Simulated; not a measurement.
## C: molecular dynamics (part 1 of 5)

The run: molecular dynamics of C (slab, 18 atoms in the cell). Method and program: DFT PBE-D3(BJ), scalar-relativistic, plane waves, PAW, no spin polarisation.

It belongs to a series of runs on one base structure; here: dynamics from the start. Figures and captions count atoms from 1; the log counts them from 0 in places.

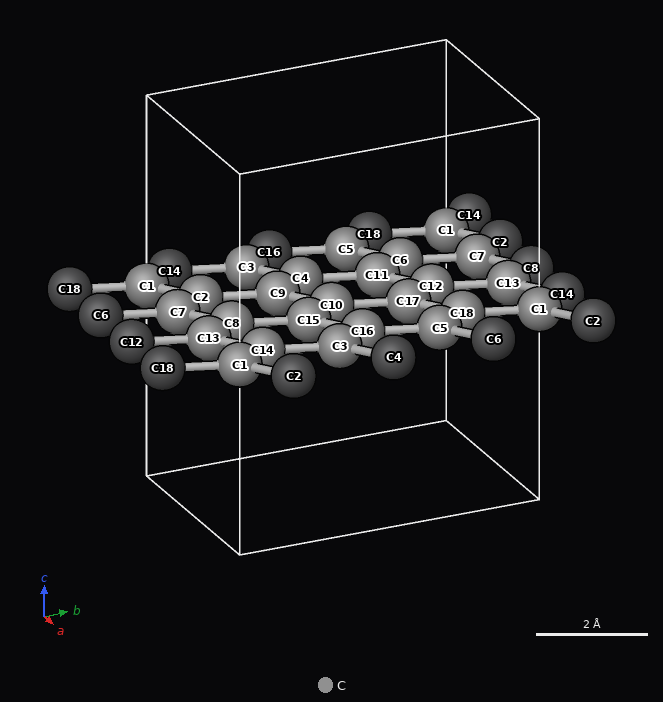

Figure 1. The structure as given in the input (ball-and-stick view of the cell of the calculation, with the vacuum cut short, seen slightly off an axis; neighbours outside the cell are drawn fainter; atoms are numbered from 1 in the order of the input). Near neighbours in the crystal (not all of them lie inside the picture): C has 3 C at 1.42 Å.

## Results in brief

```json
{"quantity": "outcome", "value": "finished"}
{"quantity": "mean temperature over the second half", "value": "309 K"}
{"quantity": "trajectory", "value": "230 steps, 230 fs"}
{"quantity": "ensemble", "value": "nvt_nose_hoover"}
{"quantity": "temperature in the input", "value": "300.0 K"}
{"quantity": "time step", "value": "1 fs"}
{"quantity": "electrons treated", "value": "72"}
{"quantity": "potential energy (free energy of the electrons) (last step)", "value": "−4517.2063 eV"}
{"quantity": "Fermi energy (last step)", "value": "−1.110 eV"}
{"quantity": "largest force (length of the vector) (last step)", "value": "3.377 eV/Å"}
{"quantity": "hardware", "value": "1 thread of Intel Xeon (Granite Rapids), 16 GiB of memory available, shared host"}
{"quantity": "wall time", "value": "11 min"}
{"quantity": "peak memory", "value": "0.75 GiB"}
```

## Notes

The k-point mesh is coarse for a cell of this size, so the results may not be converged. So short a trajectory is not equilibrated.

## Input
```yaml
crystal:
  lattice:
    - [7.398, 0.0, 0.0]
    - [-3.699, 6.406856, 0.0]
    - [0.0, 0.0, 12.0]
  atoms:
    - { symbol: C, position: [0.0, 0.0, 0.08333333] }
    - { symbol: C, position: [0.22222222, 0.11111111, 0.08333333] }
    - { symbol: C, position: [0.0, 0.33333333, 0.08333333] }
    - { symbol: C, position: [0.22222222, 0.44444444, 0.08333333] }
    - { symbol: C, position: [0.0, 0.66666666, 0.08333333] }
    - { symbol: C, position: [0.22222222, 0.77777777, 0.08333333] }
    - { symbol: C, position: [0.33333333, 0.0, 0.08333333] }
    - { symbol: C, position: [0.55555556, 0.11111111, 0.08333333] }
    - { symbol: C, position: [0.33333333, 0.33333333, 0.08333333] }
    - { symbol: C, position: [0.55555556, 0.44444444, 0.08333333] }
    - { symbol: C, position: [0.33333333, 0.66666666, 0.08333333] }
    - { symbol: C, position: [0.55555555, 0.77777777, 0.08333333] }
    - { symbol: C, position: [0.66666667, 0.0, 0.08333333] }
    - { symbol: C, position: [0.88888889, 0.11111111, 0.08333333] }
    - { symbol: C, position: [0.66666667, 0.33333333, 0.08333333] }
    - { symbol: C, position: [0.88888889, 0.44444444, 0.08333333] }
    - { symbol: C, position: [0.66666667, 0.66666666, 0.08333333] }
    - { symbol: C, position: [0.88888889, 0.77777777, 0.08333333] }
basis:
  ecutwfc: 420.0
kpoints:
  mp_grid: { grid: [2, 2, 1] }
hamiltonian:
  xc: pbe
  dispersion: d3bj
scf:
  occupations: { method: fermi_dirac, width: 0.02 }
  lower_state_search: "off"
md:
  timestep: 1
  n_steps: 230
  ensemble: nvt_nose_hoover
  temperature: 300.0
  initial_velocities: maxwell_boltzmann
  seed: 416065
  nose_hoover: { tau: 50.0, chain_length: 3 }
```

Launched with:
```bash
dft run input.yaml --threads 1 --pin off --max-ram 3072MiB --backend cpu --events-out ev --progress --plain --runs-dir out
```

## What the program printed
```
Warning: md: disabling space-group detection — thermal motion breaks the input geometry's symmetry, so no spatial operation reduces the k-mesh or symmetrises the density; time reversal is kept, so that k and −k are solved as one point where they differ and the mesh holds both, and exact exchange and, on two spinor components, a DFT+U term hold to it where the run has them: on two components no moment then forms, and a state that bears one, which a typed moment (crystal.atoms[].spin; refused beside efield: under a hybrid functional) reaches, can lie lower, under hf by electronvolts; crystal.symmetry.detect: false (a key that needs symmetry detection or time reversal refuses this as the deck is read) with time_reversal: false beside it drops time reversal too
Engine: dft, x86_64-unknown-linux-gnu
Pseudopotentials: kind: paw
Pseudopotential: C, paw, valence charge 4, recommended cutoff 420 eV (normal), C.paw
Functional definition: PBE
  parameter kappa = 0.804
  parameter beta = 0.06672455060314922
  exchange = pbe_x(kappa = kappa, mu = beta*pi^2/3)
  correlation = pbe_c(beta = beta)
Crystal: 18 atoms, lattice volume = 568.775 Å³
Basis set: ecut = 420 eV, 11177 PW (Γ), exchange–correlation on 100×100×162 points (8 copies of the dense FFT grid, shifted against one another)
Bands: 54, of which v1, the nominal top of the filled ones, is band 36 counted from 1 (35 counted from 0)
Symmetry: 1 space group operations
k-points: 4
Non-local potential: C, projectors of the file, l = 0: 2, l = 1: 2, l = 2: 1
PAW form: soft (Blöchl's): semilocal exchange-correlation on the pseudo side does not see the compensation charge
PAW one-centre angular grid: C, 110 points (default); XC on 64 Gauss nodes
Initial density: superposition of atomic densities (neutral atoms: chi_scale 0, normalization atom), corrected by the library's trained network
Initial wavefunctions: pseudopotential atomic-orbital guess
Functional: x = pbe(κ = 0.804, μ = 0.2195149727645171), c = pbe(β = 0.06672455060314922)
SCF iter   1: F=—  HF=-4518.082441 eV  |F-HF|=—  |Δ(HF+E_count)|=         —  Δρ=2.29e-3  dr2=2.63e-2  ethr=1.77e-3  ⟨swp⟩=14.8  Hψ=1680  notcnv=0  defer=12
preconditioner: auto → LDOS  [metal: Δε(μ)=0.000 eV  Ē_g=14.175 eV  σ=0.020 eV  W_gap=0.00  n_scr=66 (ndim 8)  ℏωp=13.2 eV  f_vac=0.677  D(μ)=25.00/eV (n_scr^D=232)  β→1.0]
SCF iter   2: F=—  HF=-4518.080619 eV  |F-HF|=—  |Δ(HF+E_count)|=   1.82e-3  Δρ=5.37e-4  dr2=1.25e-3  ethr=3.66e-5  ⟨swp⟩=2.8  Hψ=441  notcnv=0  defer=46
SCF iter   3: F=—  HF=-4518.081123 eV  |F-HF|=—  |Δ(HF+E_count)|=   5.04e-4  Δρ=1.56e-4  dr2=3.23e-4  ethr=1.74e-6  ⟨swp⟩=2.2  Hψ=255  notcnv=0  defer=46
SCF iter   4: F=—  HF=-4518.080998 eV  |F-HF|=—  |Δ(HF+E_count)|=   1.25e-4  Δρ=3.95e-5  dr2=1.43e-5  ethr=4.49e-7  ⟨swp⟩=3.0  Hψ=313  notcnv=0  defer=46
SCF iter   5: F=—  HF=-4518.081135 eV  |F-HF|=—  |Δ(HF+E_count)|=   1.37e-4  Δρ=7.57e-6  dr2=3.70e-7  ethr=1.99e-8  ⟨swp⟩=3.0  Hψ=330  notcnv=0  defer=46
SCF iter   6: F=—  HF=-4518.081136 eV  |F-HF|=—  |Δ(HF+E_count)|=   8.05e-7  Δρ=2.99e-6  dr2=7.34e-8  ethr=5.14e-10  ⟨swp⟩=2.0  Hψ=298  notcnv=0  defer=46
SCF iter   7: F=—  HF=-4518.081136 eV  |F-HF|=—  |Δ(HF+E_count)|=   7.68e-8  Δρ=1.57e-6  dr2=2.82e-8  ethr=2.50e-11  ⟨swp⟩=5.0  Hψ=721  notcnv=0
SCF iter   8: F=—  HF=-4518.081136 eV  |F-HF|=—  |Δ(HF+E_count)|=   2.76e-8  Δρ=1.26e-6  dr2=1.99e-8  ethr=2.50e-11  ⟨swp⟩=4.0  Hψ=538  notcnv=0
SCF iter   9: F=-4518.081136 eV  HF=-4518.081136 eV  |F-HF|=1.23e-8  |Δ(HF+E_count)|=   3.60e-8  Δρ=7.48e-7  dr2=6.91e-9  ethr=2.50e-11  ⟨swp⟩=4.0  Hψ=615  notcnv=0
SCF 1 converged in 9 iterations: F = -4518.081136 eV  dr2 = 6.91e-9
  greatest PAW one-centre occupation: 0.672 electrons in one spin orbital (limit 2), on the C atom at site 10 (counted from 0), in its partial waves of l = 0
md step     0: t =     0.00 fs  T =   300.0 K  F+E_penalty+E_count = -4518.08113617 eV  E_kin = 0.659226 eV  conserved = -4517.42191017 eV  (9 SCF iters)
Initial density: handed on by an earlier stage of this run
Initial wavefunctions: those handed on with the density
iter 1 solved again at ethr=2.56e-5 eV; its pass at ethr=3.10e-3 eV (dr2=1.84e-2 eV) is discarded
SCF iter   1: F=—  HF=-4518.061785 eV  |F-HF|=—  |Δ(HF+E_count)|=         —  Δρ=1.92e-3  dr2=1.90e-2  ethr=2.56e-5  ⟨swp⟩=6.5  Hψ=1041  notcnv=0  defer=1
preconditioner: auto → LDOS  [metal: Δε(μ)=0.013 eV  Ē_g=14.085 eV  σ=0.020 eV  W_gap=0.16  n_scr=66 (ndim 8)  ℏωp=13.2 eV  f_vac=0.680  D(μ)=20.34/eV (n_scr^D=146)  β→1.0]
SCF iter   2: F=—  HF=-4518.056908 eV  |F-HF|=—  |Δ(HF+E_count)|=   4.88e-3  Δρ=8.76e-4  dr2=3.78e-3  ethr=2.56e-5  ⟨swp⟩=3.8  Hψ=467  notcnv=0  defer=7
SCF iter   3: F=—  HF=-4518.056351 eV  |F-HF|=—  |Δ(HF+E_count)|=   5.57e-4  Δρ=3.72e-4  dr2=9.63e-4  ethr=5.25e-6  ⟨swp⟩=2.5  Hψ=409  notcnv=0  defer=7
SCF iter   4: F=—  HF=-4518.056389 eV  |F-HF|=—  |Δ(HF+E_count)|=   3.80e-5  Δρ=2.66e-4  dr2=5.43e-4  ethr=1.34e-6  ⟨swp⟩=3.0  Hψ=364  notcnv=0  defer=7
SCF iter   5: F=—  HF=-4518.056387 eV  |F-HF|=—  |Δ(HF+E_count)|=   2.01e-6  Δρ=1.44e-4  dr2=1.81e-4  ethr=7.54e-7  ⟨swp⟩=2.0  Hψ=254  notcnv=0  defer=7
SCF iter   6: F=—  HF=-4518.056374 eV  |F-HF|=—  |Δ(HF+E_count)|=   1.32e-5  Δρ=7.93e-5  dr2=6.97e-5  ethr=2.52e-7  ⟨swp⟩=2.0  Hψ=254  notcnv=0  defer=7
SCF iter   7: F=—  HF=-4518.056376 eV  |F-HF|=—  |Δ(HF+E_count)|=   1.92e-6  Δρ=4.91e-5  dr2=2.61e-5  ethr=9.68e-8  ⟨swp⟩=2.2  Hψ=370  notcnv=0  defer=7
SCF iter   8: F=—  HF=-4518.056383 eV  |F-HF|=—  |Δ(HF+E_count)|=   7.29e-6  Δρ=2.75e-5  dr2=8.21e-6  ethr=3.63e-8  ⟨swp⟩=2.0  Hψ=254  notcnv=0  defer=7
SCF iter   9: F=—  HF=-4518.056420 eV  |F-HF|=—  |Δ(HF+E_count)|=   3.74e-5  Δρ=1.85e-5  dr2=3.85e-6  ethr=1.14e-8  ⟨swp⟩=2.0  Hψ=249  notcnv=0  defer=7
SCF iter  10: F=—  HF=-4518.056422 eV  |F-HF|=—  |Δ(HF+E_count)|=   1.68e-6  Δρ=1.29e-5  dr2=1.39e-6  ethr=5.34e-9  ⟨swp⟩=2.5  Hψ=327  notcnv=0  defer=7
SCF iter  11: F=—  HF=-4518.056423 eV  |F-HF|=—  |Δ(HF+E_count)|=   6.49e-7  Δρ=4.11e-6  dr2=1.45e-7  ethr=1.93e-9  ⟨swp⟩=2.2  Hψ=357  notcnv=0  defer=7
SCF iter  12: F=—  HF=-4518.056423 eV  |F-HF|=—  |Δ(HF+E_count)|=   3.57e-7  Δρ=2.32e-6  dr2=4.49e-8  ethr=2.01e-10  ⟨swp⟩=2.0  Hψ=369  notcnv=0  defer=7
SCF iter  13: F=-4518.056423 eV  HF=-4518.056423 eV  |F-HF|=6.39e-8  |Δ(HF+E_count)|=   4.26e-8  Δρ=1.34e-6  dr2=1.72e-8  ethr=2.50e-11  ⟨swp⟩=4.8  Hψ=686  notcnv=0
SCF 2 converged in 13 iterations: F = -4518.056423 eV  dr2 = 1.72e-8
  greatest PAW one-centre occupation: 0.674 electrons in one spin orbital (limit 2), on the C atom at site 7 (counted from 0), in its partial waves of l = 0
md step     1: t =     1.00 fs  T =   288.9 K  F+E_penalty+E_count = -4518.05642304 eV  E_kin = 0.634910 eV  conserved = -4517.42151541 eV  (13 SCF iters)
[... from here on the SCF iterations and repeated set-up lines of each step are left out, up to the last step ...]
md step     2: t =     2.00 fs  T =   258.5 K  F+E_penalty+E_count = -4517.98847784 eV  E_kin = 0.567946 eV  conserved = -4517.42055714 eV  (13 SCF iters)
md step     3: t =     3.00 fs  T =   215.7 K  F+E_penalty+E_count = -4517.89316338 eV  E_kin = 0.474008 eV  conserved = -4517.41925967 eV  (12 SCF iters)
md step     4: t =     4.00 fs  T =   170.1 K  F+E_penalty+E_count = -4517.79152311 eV  E_kin = 0.373861 eV  conserved = -4517.41792447 eV  (11 SCF iters)
md step     5: t =     5.00 fs  T =   131.2 K  F+E_penalty+E_count = -4517.70470926 eV  E_kin = 0.288278 eV  conserved = -4517.41692888 eV  (6 SCF iters)
md step     6: t =     6.00 fs  T =   105.9 K  F+E_penalty+E_count = -4517.64846582 eV  E_kin = 0.232746 eV  conserved = -4517.41652049 eV  (5 SCF iters)
md step     7: t =     7.00 fs  T =    97.3 K  F+E_penalty+E_count = -4517.62936151 eV  E_kin = 0.213794 eV  conserved = -4517.41674374 eV  (4 SCF iters)
md step     8: t =     8.00 fs  T =   103.9 K  F+E_penalty+E_count = -4517.64403314 eV  E_kin = 0.228237 eV  conserved = -4517.41746607 eV  (4 SCF iters)
md step     9: t =     9.00 fs  T =   120.6 K  F+E_penalty+E_count = -4517.68119013 eV  E_kin = 0.265097 eV  conserved = -4517.41844481 eV  (4 SCF iters)
md step    10: t =    10.00 fs  T =   140.7 K  F+E_penalty+E_count = -4517.72539973 eV  E_kin = 0.309282 eV  conserved = -4517.41940418 eV  (8 SCF iters)
md step    11: t =    11.00 fs  T =   157.4 K  F+E_penalty+E_count = -4517.76145197 eV  E_kin = 0.345845 eV  conserved = -4517.42010111 eV  (3 SCF iters)
md step    12: t =    12.00 fs  T =   165.6 K  F+E_penalty+E_count = -4517.77824877 eV  E_kin = 0.363821 eV  conserved = -4517.42037061 eV  (3 SCF iters)
md step    13: t =    13.00 fs  T =   163.3 K  F+E_penalty+E_count = -4517.77146321 eV  E_kin = 0.358868 eV  conserved = -4517.42015042 eV  (3 SCF iters)
md step    14: t =    14.00 fs  T =   152.1 K  F+E_penalty+E_count = -4517.74454567 eV  E_kin = 0.334300 eV  conserved = -4517.41948030 eV  (4 SCF iters)
md step    15: t =    15.00 fs  T =   136.8 K  F+E_penalty+E_count = -4517.70805450 eV  E_kin = 0.300510 eV  conserved = -4517.41844861 eV  (5 SCF iters)
md step    16: t =    16.00 fs  T =   124.3 K  F+E_penalty+E_count = -4517.67775304 eV  E_kin = 0.273050 eV  conserved = -4517.41724738 eV  (8 SCF iters)
md step    17: t =    17.00 fs  T =   121.8 K  F+E_penalty+E_count = -4517.66999664 eV  E_kin = 0.267557 eV  conserved = -4517.41666436 eV  (7 SCF iters)
md step    18: t =    18.00 fs  T =   132.5 K  F+E_penalty+E_count = -4517.69220902 eV  E_kin = 0.291114 eV  conserved = -4517.41719728 eV  (9 SCF iters)
md step    19: t =    19.00 fs  T =   153.6 K  F+E_penalty+E_count = -4517.73757109 eV  E_kin = 0.337495 eV  conserved = -4517.41844066 eV  (6 SCF iters)
md step    20: t =    20.00 fs  T =   177.7 K  F+E_penalty+E_count = -4517.78902691 eV  E_kin = 0.390498 eV  conserved = -4517.41966597 eV  (8 SCF iters)
md step    21: t =    21.00 fs  T =   196.5 K  F+E_penalty+E_count = -4517.82787829 eV  E_kin = 0.431721 eV  conserved = -4517.42057096 eV  (6 SCF iters)
md step    22: t =    22.00 fs  T =   203.4 K  F+E_penalty+E_count = -4517.83975888 eV  E_kin = 0.446860 eV  conserved = -4517.42094768 eV  (5 SCF iters)
md step    23: t =    23.00 fs  T =   195.5 K  F+E_penalty+E_count = -4517.81853140 eV  E_kin = 0.429684 eV  conserved = -4517.42064845 eV  (4 SCF iters)
md step    24: t =    24.00 fs  T =   174.9 K  F+E_penalty+E_count = -4517.76862639 eV  E_kin = 0.384314 eV  conserved = -4517.41972064 eV  (4 SCF iters)
md step    25: t =    25.00 fs  T =   147.7 K  F+E_penalty+E_count = -4517.70431254 eV  E_kin = 0.324550 eV  conserved = -4517.41843569 eV  (4 SCF iters)
md step    26: t =    26.00 fs  T =   122.8 K  F+E_penalty+E_count = -4517.64547625 eV  E_kin = 0.269794 eV  conserved = -4517.41721560 eV  (3 SCF iters)
md step    27: t =    27.00 fs  T =   108.6 K  F+E_penalty+E_count = -4517.61105974 eV  E_kin = 0.238674 eV  conserved = -4517.41648696 eV  (4 SCF iters)
md step    28: t =    28.00 fs  T =   110.4 K  F+E_penalty+E_count = -4517.61241828 eV  E_kin = 0.242557 eV  conserved = -4517.41651541 eV  (3 SCF iters)
md step    29: t =    29.00 fs  T =   128.1 K  F+E_penalty+E_count = -4517.64914018 eV  E_kin = 0.281410 eV  conserved = -4517.41729105 eV  (3 SCF iters)
md step    30: t =    30.00 fs  T =   156.4 K  F+E_penalty+E_count = -4517.70908210 eV  E_kin = 0.343717 eV  conserved = -4517.41852632 eV  (7 SCF iters)
md step    31: t =    31.00 fs  T =   186.8 K  F+E_penalty+E_count = -4517.77269203 eV  E_kin = 0.410557 eV  conserved = -4517.41976586 eV  (4 SCF iters)
md step    32: t =    32.00 fs  T =   210.4 K  F+E_penalty+E_count = -4517.82000515 eV  E_kin = 0.462387 eV  conserved = -4517.42052427 eV  (4 SCF iters)
md step    33: t =    33.00 fs  T =   221.3 K  F+E_penalty+E_count = -4517.83801870 eV  E_kin = 0.486293 eV  conserved = -4517.42043948 eV  (6 SCF iters)
md step    34: t =    34.00 fs  T =   218.4 K  F+E_penalty+E_count = -4517.82503928 eV  E_kin = 0.479863 eV  conserved = -4517.41985663 eV  (8 SCF iters)
md step    35: t =    35.00 fs  T =   204.0 K  F+E_penalty+E_count = -4517.78701262 eV  E_kin = 0.448191 eV  conserved = -4517.41927687 eV  (9 SCF iters)
md step    36: t =    36.00 fs  T =   182.0 K  F+E_penalty+E_count = -4517.73274524 eV  E_kin = 0.399881 eV  conserved = -4517.41864236 eV  (8 SCF iters)
md step    37: t =    37.00 fs  T =   157.4 K  F+E_penalty+E_count = -4517.67318764 eV  E_kin = 0.345766 eV  conserved = -4517.41793125 eV  (6 SCF iters)
md step    38: t =    38.00 fs  T =   135.4 K  F+E_penalty+E_count = -4517.62014577 eV  E_kin = 0.297517 eV  conserved = -4517.41727828 eV  (5 SCF iters)
md step    39: t =    39.00 fs  T =   120.8 K  F+E_penalty+E_count = -4517.58391708 eV  E_kin = 0.265386 eV  conserved = -4517.41686116 eV  (5 SCF iters)
md step    40: t =    40.00 fs  T =   116.5 K  F+E_penalty+E_count = -4517.57091546 eV  E_kin = 0.255997 eV  conserved = -4517.41671468 eV  (10 SCF iters)
md step    41: t =    41.00 fs  T =   123.5 K  F+E_penalty+E_count = -4517.58289928 eV  E_kin = 0.271440 eV  conserved = -4517.41681186 eV  (7 SCF iters)
md step    42: t =    42.00 fs  T =   140.8 K  F+E_penalty+E_count = -4517.61721082 eV  E_kin = 0.309318 eV  conserved = -4517.41720195 eV  (6 SCF iters)
md step    43: t =    43.00 fs  T =   165.0 K  F+E_penalty+E_count = -4517.66670537 eV  E_kin = 0.362548 eV  conserved = -4517.41806375 eV  (6 SCF iters)
md step    44: t =    44.00 fs  T =   190.4 K  F+E_penalty+E_count = -4517.71847065 eV  E_kin = 0.418423 eV  conserved = -4517.41928427 eV  (5 SCF iters)
md step    45: t =    45.00 fs  T =   209.7 K  F+E_penalty+E_count = -4517.75558582 eV  E_kin = 0.460696 eV  conserved = -4517.42007085 eV  (5 SCF iters)
md step    46: t =    46.00 fs  T =   217.1 K  F+E_penalty+E_count = -4517.76579793 eV  E_kin = 0.477027 eV  conserved = -4517.42019759 eV  (5 SCF iters)
md step    47: t =    47.00 fs  T =   211.3 K  F+E_penalty+E_count = -4517.74641305 eV  E_kin = 0.464290 eV  conserved = -4517.41970569 eV  (4 SCF iters)
md step    48: t =    48.00 fs  T =   195.2 K  F+E_penalty+E_count = -4517.70441078 eV  E_kin = 0.428976 eV  conserved = -4517.41874876 eV  (4 SCF iters)
```
